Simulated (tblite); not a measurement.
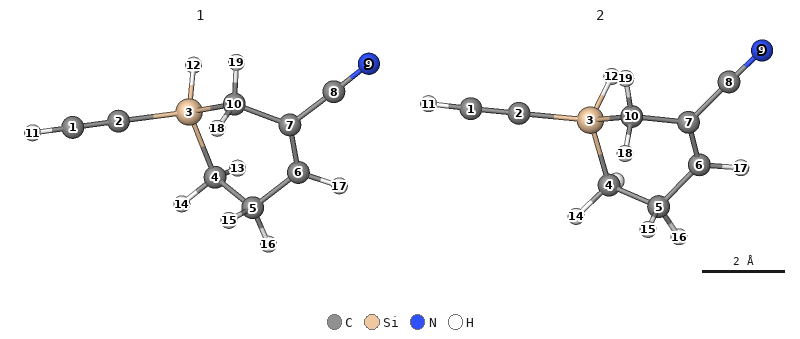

Two geometries of C8H9NSi, drawn at one scale. One is the start of a relaxation, the other its converged end. Style: ball-and-stick. Shown from a free direction.

Theory: GFN2-xTB geometry optimisation, gas phase (tblite). 

Question: Which geometry has the lower energy?

Answer: Structure 1 is the relaxed one. H11 moves most after the best rigid fit: 0.85 Å. Largest moves by element: H 0.85 Å, C 0.54 Å, N 0.38 Å, Si 0.27 Å. Among the contacts that change: Si3–C4 1.837 → 1.908 Å, C2–Si3 1.801 → 1.851 Å, C4–C5 1.499 → 1.538 Å, C7–C8 1.447 → 1.410 Å. Among the angles between lasting bonds that change: Si3–C10–C7 101.9° → 109.2°, C10–Si3–H12 105.5° → 111.7°, H18–C10–H19 112.5° → 107.0°. Among other motions, torsion angles change about Si3–C4 by about 35°, Si3–C10 by about 30°, C4–C5 by about 20°. The energy falls by 10.5 kcal/mol in 112 geometry steps. Cost: 1.7 s on 1 thread of Arm Neoverse N1, with other jobs on the host.
